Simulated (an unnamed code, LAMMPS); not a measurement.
# Amorphous poly(p-phenylene) (as short chains C26H22) at 500 K (144 atoms): cost and accuracy of settings, part 2 of 3

Aim: see how far forces, energy, pressure and gap of amorphous poly(p-phenylene) (as short chains C26H22) at 500 K (144 atoms) move when the settings change, and what each change costs. A setting counts as converged where the r.m.s. difference of forces stays under 1 % of the r.m.s. force.

unnamed code; Kohn-Sham DFT, PBE+D3(BJ), PAW (set soft_2), plane waves.

The cell: 78 C and 66 H. The network of contacts between molecules at the start is that of the classical potential that made the cell. The density was typed from a rule of thumb and may lie off the real one at this temperature. Only the Γ point is sampled, in a cell whose shortest periodic width is 12 Å.

So far. Step 4 (Functional RPBE+D3(BJ)): Forces differ from the reference by 62 meV/Å r.m.s., 5.5 % of their size; the pressure by +0.31 GPa and the gap by +0.023 eV. Step 5 (R2SCAN+rVV10 (500 eV)): Forces differ from the reference by 93 meV/Å r.m.s., 8.3 % of their size; the pressure by -1.5 GPa and the gap by +0.20 eV. It took 2.2 min and 10 cycles; the reference's time can't be set against it, since the two runs asked for unlike analyses.

### 6. Own harder PAW set (820 eV)

Another set of potentials is tried, to see how much of the result hangs on them. Both sets freeze the same number of core electrons. Besides, the cutoff goes from 420 to 820 eV.

This step: Kohn-Sham DFT, PBE+D3(BJ), PAW (dft set), plane waves (unnamed code).

The input, input.yaml:

```yaml
crystal:
  lattice:
    - [11.75411, 0.0, 0.0]
    - [0.0, 11.75411, 0.0]
    - [0.0, 0.0, 11.75411]
  atoms:
    [... the 144 atom lines of step 3 ...]
kpoints:
  mp_grid: { grid: [1, 1, 1] }
hamiltonian:
  xc: pbe
  dispersion: d3bj
  pseudopotentials: { kind: paw, source: dft }
scf:
  occupations: { method: fixed }
output:
  forces: true
  stress: true
  populations: true
  dos:
    method: { smearing: { sigma: 0.1 } }
    de: 0.1
    projected: { site_lists: { C: [C], H: [H] } }
  eigenvalues: true
```

On the command line:

```sh
dft run input.yaml --threads 4 --pin off --max-ram 8192MiB --backend cpu --events-out ev --progress --plain --runs-dir out
```

Numbers of over 12 decimals in the logs are rounded to 6 here.

Log:

```text
[...]
Crystal: 144 atoms, lattice volume = 1623.937 Å³
Basis set: ecut = 820 eV, 86551 PW (Γ), exchange–correlation on 240×240×240 points (8 copies of the dense FFT grid, shifted against one another)
Bands: 333, of which v1, the nominal top of the filled ones, is band 189 counted from 1 (188 counted from 0)
Symmetry: 1 space group operations
[...]
k-points: 1
[...]
SCF iter   1: F=—  HF=-20713.056508 eV  |F-HF|=—  |Δ(HF+E_count)|=         —  Δρ=1.14e-1  dr2=2.23e2  ethr=3.10e-3  ⟨swp⟩=4.0  Hψ=1370  notcnv=0  defer=141
[...]
SCF iter  11: F=—  HF=-20625.344387 eV  |F-HF|=—  |Δ(HF+E_count)|=   3.37e-7  Δρ=2.48e-6  dr2=1.39e-7  ethr=4.45e-10  ⟨swp⟩=2.0  Hψ=342  notcnv=0  defer=141
SCF iter  12: F=-20625.344387 eV  HF=-20625.344387 eV  |F-HF|=2.16e-8  |Δ(HF+E_count)|=   1.08e-7  Δρ=1.25e-6  dr2=4.34e-8  ethr=2.65e-11  ⟨swp⟩=22.0  Hψ=3150  notcnv=0
SCF 1 converged in 12 iterations: F = -20625.344387 eV  dr2 = 4.34e-8
[...]
SCF converged after 12 iterations
Free energy (F): -20625.344387 eV
[...]
Internal energy: -20625.344387 eV  (E = F + TS)
E sigma→0 (E₀):  -20625.344387 eV
Fermi energy:    -0.005800 eV
[...]
Σ components = -20625.344387   (vs F -20625.344387, Δ=0.00e0)
--- Forces (eV/Å), atoms counted from 1 ---
  atom   1  C     -2.34567141    -3.29260369     1.42795182
  atom   2  C      2.79812957    -0.41215195     0.28431898
  atom   3  C      0.10566499    -0.22599744     1.53744244
  atom   4  C     -1.03812624    -1.30202246     1.16379683
[...]
atom 144  H     -3.04238431     0.56758977     1.53758609
  max |Σ_I F_I| component: 3.50e-5 eV/Å
--- Stress (GPa, compression-positive) ---
        1.630008      -1.831552      -0.152184
       -1.831552       4.373284      -0.181679
       -0.152184      -0.181679       3.388424
  P = ⅓ Tr σ = 3.1306 GPa (31.306 kbar)
--- Band table (eV) ---
[...]
--- Löwdin populations: 144 sites ---
  site symbol       q [e]
     0      C      4.4477
     1      C      3.9400
     2      C      4.1267
[...]
143      H      0.7938
  spilling = 0.012271 (of n_electrons = 378.000000)
```

The job ended after 54 s (4 threads of Arm Neoverse V2, shared host; peak memory 4.3 GiB).

Keys that differ from the reference: hamiltonian.pseudopotentials.kind = "paw" and hamiltonian.pseudopotentials.source = "dft".

Forces differ from the reference by 3.8 meV/Å r.m.s., 0.34 % of their size; the pressure by -0.025 GPa. It took 54 s and 12 cycles; the reference's time can't be set against it, since the two runs asked for unlike analyses.

### 7. Cutoff 500 eV

The basis is enlarged, to see how much basis error the reference still holds. It goes from 420 to 500 eV.

This step: Kohn-Sham DFT, PBE+D3(BJ), PAW (set soft_2), plane waves (unnamed code).

input.yaml: that of step 6 with these lines changed.

```diff
@@ -12,3 +12,2 @@
   dispersion: d3bj
-  pseudopotentials: { kind: paw, source: dft }
 scf:
@@ -24 +23,3 @@
   eigenvalues: true
+basis:
+  ecutwfc: "500 eV"
```

Log:

```text
[...]
Crystal: 144 atoms, lattice volume = 1623.937 Å³
Basis set: ecut = 500 eV, 41347 PW (Γ), exchange–correlation on 180×180×180 points (8 copies of the dense FFT grid, shifted against one another)
Bands: 333, of which v1, the nominal top of the filled ones, is band 189 counted from 1 (188 counted from 0)
Symmetry: 1 space group operations
[...]
k-points: 1
[...]
SCF iter   1: F=—  HF=-20625.426876 eV  |F-HF|=—  |Δ(HF+E_count)|=         —  Δρ=3.81e-3  dr2=3.44e-1  ethr=1.77e-3  ⟨swp⟩=5.0  Hψ=1157  notcnv=0  defer=141
[...]
SCF iter   8: F=—  HF=-20625.410076 eV  |F-HF|=—  |Δ(HF+E_count)|=   1.43e-7  Δρ=4.18e-6  dr2=4.24e-7  ethr=8.17e-10  ⟨swp⟩=2.0  Hψ=359  notcnv=0  defer=140
SCF iter   9: F=-20625.410076 eV  HF=-20625.410076 eV  |F-HF|=3.45e-8  |Δ(HF+E_count)|=   4.66e-8  Δρ=1.65e-6  dr2=7.43e-8  ethr=2.65e-11  ⟨swp⟩=17.0  Hψ=2663  notcnv=0
SCF 1 converged in 9 iterations: F = -20625.410076 eV  dr2 = 7.43e-8
[...]
SCF converged after 9 iterations
Free energy (F): -20625.410076 eV
[...]
Internal energy: -20625.410076 eV  (E = F + TS)
E sigma→0 (E₀):  -20625.410076 eV
Fermi energy:    -0.019315 eV
[...]
Σ components = -20625.410076   (vs F -20625.410076, Δ=0.00e0)
--- Forces (eV/Å), atoms counted from 1 ---
  atom   1  C     -2.34511604    -3.29639636     1.43326518
  atom   2  C      2.79592455    -0.41172861     0.28440807
  atom   3  C      0.10689110    -0.22854853     1.53805619
  atom   4  C     -1.04198718    -1.30197483     1.16610139
[...]
atom 144  H     -3.04943507     0.56905280     1.54153345
  max |Σ_I F_I| component: 6.79e-5 eV/Å
--- Stress (GPa, compression-positive) ---
        1.643858      -1.839787      -0.152342
       -1.839788       4.387622      -0.184990
       -0.152343      -0.184991       3.402808
  P = ⅓ Tr σ = 3.1448 GPa (31.448 kbar)
--- Band table (eV) ---
[...]
--- Löwdin populations: 144 sites ---
  site symbol       q [e]
     0      C      4.4661
     1      C      3.9391
     2      C      4.1327
[...]
143      H      0.7874
  spilling = 0.012215 (of n_electrons = 378.000000)
```

Elapsed: 23 s, on 4 threads; peak memory 2.2 GiB.

Forces differ from the reference by 3.8 meV/Å r.m.s., 0.34 % of their size, within a tolerance of 1 %; the energy by -2.5 meV/atom.

### 8. Another setting: scf.mixing.preconditioner = "resta"

Changed here: scf.mixing.preconditioner = "resta".

input.yaml, the sections that differ from step 7:

```yaml
scf:
  occupations: { method: fixed }
  mixing: { preconditioner: resta }
output:
  forces: true
  stress: true
  populations: true
  dos:
    method: { smearing: { sigma: 0.15 } }
    de: 0.1
    projected: { site_lists: { C: [C], H: [H] } }
  eigenvalues: true
# crystal, kpoints, hamiltonian: as in step 7
# basis: removed
```

Log:

```text
[...]
Crystal: 144 atoms, lattice volume = 1623.937 Å³
Basis set: ecut = 420 eV, 31559 PW (Γ), exchange–correlation on 160×160×160 points (8 copies of the dense FFT grid, shifted against one another)
Bands: 333, of which v1, the nominal top of the filled ones, is band 189 counted from 1 (188 counted from 0)
Symmetry: 1 space group operations
[...]
k-points: 1
[...]
SCF iter   1: F=—  HF=-20625.063703 eV  |F-HF|=—  |Δ(HF+E_count)|=         —  Δρ=3.74e-3  dr2=3.40e-1  ethr=1.77e-3  ⟨swp⟩=5.0  Hψ=1157  notcnv=0  defer=141
[...]
SCF iter   8: F=—  HF=-20625.047252 eV  |F-HF|=—  |Δ(HF+E_count)|=   1.71e-7  Δρ=4.13e-6  dr2=4.19e-7  ethr=7.94e-10  ⟨swp⟩=2.0  Hψ=359  notcnv=0  defer=140
SCF iter   9: F=-20625.047252 eV  HF=-20625.047252 eV  |F-HF|=3.20e-8  |Δ(HF+E_count)|=   3.70e-8  Δρ=1.60e-6  dr2=7.00e-8  ethr=2.65e-11  ⟨swp⟩=18.0  Hψ=2595  notcnv=0
SCF 1 converged in 9 iterations: F = -20625.047252 eV  dr2 = 7.00e-8
[...]
SCF converged after 9 iterations
Free energy (F): -20625.047252 eV
[...]
Internal energy: -20625.047252 eV  (E = F + TS)
E sigma→0 (E₀):  -20625.047252 eV
Fermi energy:    -0.019022 eV
[...]
Σ components = -20625.047252   (vs F -20625.047252, Δ=0.00e0)
--- Forces (eV/Å), atoms counted from 1 ---
  atom   1  C     -2.35515868    -3.29550317     1.42912139
  atom   2  C      2.79953677    -0.41323511     0.28667790
  atom   3  C      0.10506448    -0.22439051     1.53238679
  atom   4  C     -1.03617711    -1.30112955     1.16310830
[...]
atom 144  H     -3.05782061     0.57113203     1.54605688
  max |Σ_I F_I| component: 7.16e-5 eV/Å
--- Stress (GPa, compression-positive) ---
        1.654303      -1.840297      -0.153934
       -1.840298       4.395431      -0.185132
       -0.153934      -0.185133       3.416795
  P = ⅓ Tr σ = 3.1555 GPa (31.555 kbar)
--- Band table (eV) ---
[...]
--- Löwdin populations: 144 sites ---
  site symbol       q [e]
     0      C      4.4664
     1      C      3.9391
     2      C      4.1328
[...]
143      H      0.7873
  spilling = 0.012222 (of n_electrons = 378.000000)
```

It took 18 s on 4 threads; peak memory 1.7 GiB.

Forces differ from the reference by 0 meV/Å r.m.s., 0 % of their size. The change had no effect here: energy, forces and cycles are those of the reference.

### 9. Cost against change

Each row is set against the plane-wave reference (Kohn-Sham DFT, PBE+D3(BJ), PAW (set soft_2), plane waves; r.m.s. force component 1.12 eV/Å). Energies are set beside the reference only for runs with its functional, potentials and electron count. The program adds a Pulay correction for the finite basis to its stress, so pressure follows the cutoff otherwise than in a code without one. Times are for 4 threads of Arm Neoverse V2, shared host. The reference's time includes ELF and grids, which some other runs skip.

```tsv
run	Δ force, r.m.s. (meV/Å)	share of r.m.s. force (%)	Δ energy (meV/atom)	Δ pressure (GPa)	Δ gap (eV)	cycles	time	host memory (GiB)
reference	-	-	-	-	-	9	19 s	1.7
functional RPBE+D3(BJ)	61.5	5.48	-	0.305	0.0229	9	18 s	1.7
r2SCAN+rVV10 (500 eV)	92.9	8.28	-	-1.47	0.205	10	2.2 min	4.9
own harder PAW set (820 eV)	3.77	0.336	-	-0.0249	-0.0012	12	54 s	4.3
cutoff 500 eV	3.80	0.338	-2.52	-0.0107	-2.0e-4	9	23 s	2.2
scf.mixing.preconditioner = "resta"	0	0	0	0	0	9	18 s	1.7
```

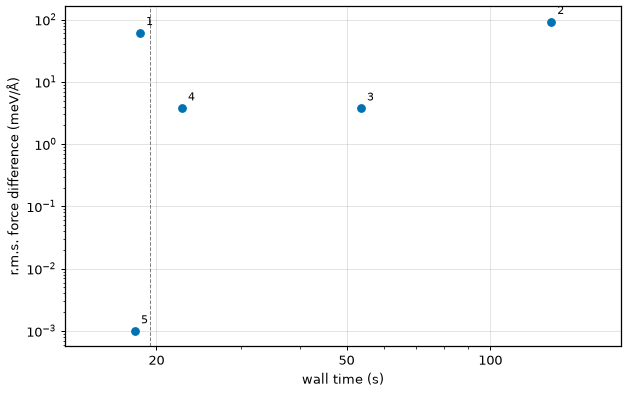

Force difference from the reference against wall time; the dashed line marks the reference's time. Points: 1 functional RPBE+D3(BJ); 2 r2SCAN+rVV10 (500 eV); 3 own harder PAW set (820 eV); 4 cutoff 500 eV; 5 scf.mixing.preconditioner = "resta".

### 10. What the reference run shows

With the settings judged, the reference run is read for its physics.

Neighbours are counted within 1.85 Å (C-C), 1.34 Å (C-H).

Length of the force by element and coordination:

```tsv
element	coordination	atoms	mean length of the force (eV/Å)	spread	least	most
C	all	78	2.16	0.965	0.536	4.48
C	3	72	2.16	0.933	0.536	4.48
C	4	6	2.26	1.28	0.830	4.30
H	all	66	1.13	0.591	0.251	3.47
```

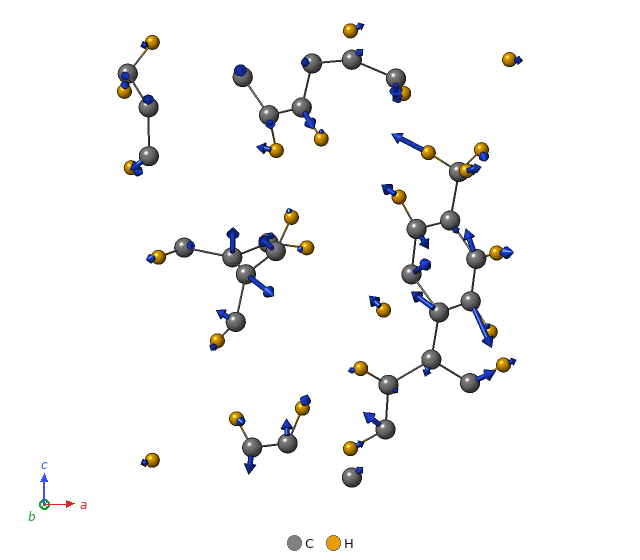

Forces as arrows; the longest in the cell is 4.48 eV/Å. Drawn is a slice 4 Å thick, seen along the normal of the ac plane. Bonds to atoms that aren't drawn are left out.

Löwdin charges by element and coordination (they lack the spilled electrons, 0.032 e an atom on average):

```tsv
element	coordination	atoms	mean charge (e)	spread	least	most
C	all	78	-0.102	0.132	-0.484	0.0711
C	3	72	-0.0716	0.0844	-0.158	0.0711
C	4	6	-0.463	0.0162	-0.484	-0.432
H	all	66	0.190	0.0146	0.159	0.222
```

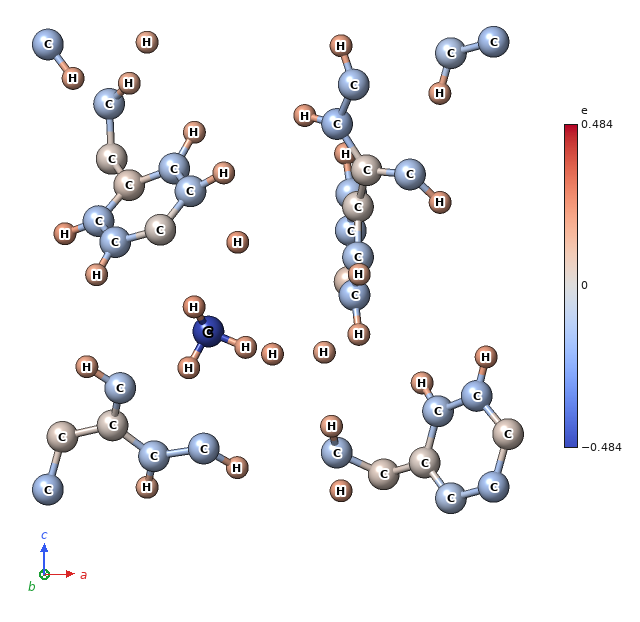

Atoms coloured by Löwdin charge. Drawn is a slice 4 Å thick, seen along the normal of the ac plane. Bonds to atoms that aren't drawn are left out.

Density of states as counts of states in windows of 1 eV (from the Fermi level), total and the larger projections:

```tsv
from (eV)	to (eV)	total	C p	H s	C s
-18	-17	0.6	0.1	0.0	0.5
-17	-16	19.2	3.1	1.2	14.5
-16	-15	6.4	1.6	0.4	4.3
-15	-14	10.0	2.9	0.7	6.2
-14	-13	30.4	8.4	3.4	18.1
-13	-12	7.2	2.5	0.9	3.7
-12	-11	10.3	3.7	1.6	4.9
-11	-10	15.1	8.1	1.9	4.8
-10	-9	24.8	13.5	3.5	7.3
-9	-8	13.4	8.8	2.3	2.1
-8	-7	10.6	7.4	1.9	1.0
-7	-6	30.3	23.4	4.2	2.3
-6	-5	47.4	33.6	10.6	2.6
-5	-4	35.1	27.4	6.6	0.7
-4	-3	41.4	33.2	7.4	0.5
-3	-2	27.9	21.8	5.7	0.2
-2	-1	29.2	28.3	0.6	0.2
-1	0	18.1	17.4	0.5	0.2
0	1	0.7	0.6	0.0	0.0
1	2	0.0	0.0	0.0	0.0
2	3	1.6	1.5	0.0	0.0
3	4	28.0	25.1	0.8	0.4
4	5	21.6	15.2	2.5	0.9
```

With fixed occupations the program's Fermi level is the highest filled level; weight inside the gap is the broadening of levels at its edges.

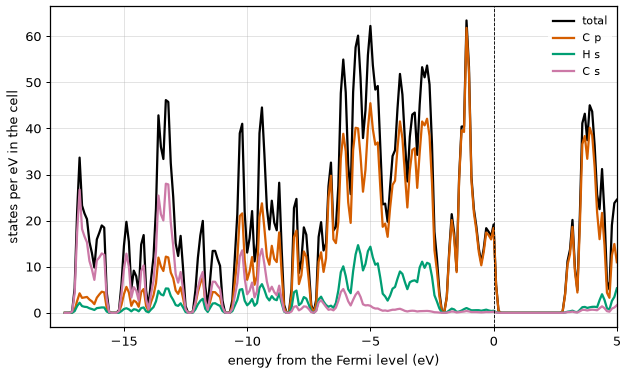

Total and projected density of states, with the broadening of the input.

The levels nearest the highest filled one (over half full), pooled over k-points and spins:

```tsv
level less the highest filled one (eV)	occupation
-0.612	2
-0.431	2
-0.289	2
-0.216	2
-0.0504	2
0	2
3.00	0
3.18	0
3.22	0
3.52	0
3.58	0
3.61	0
```

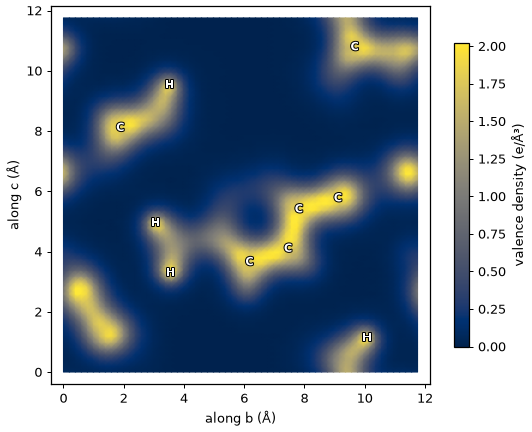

Valence density in the bc plane at fractional x = 0.302, with atoms of C and H within 0.2 Å of it. It is the smooth field of the valence electrons, not physical close to the nuclei. The map starts off the cell's origin, so that atoms lie inside it.

(Part 2 of 3 ends here.)

[Logs are printed without paths, hosts, clocks, repeated set-up lines and the standing remarks that a program may print on its own settings, such as how far it seeks lower states.]

[Hosts, paths, dates, database ids (printed as entryN), source tags and the programs' standing remarks are cut or masked in the printed files.]
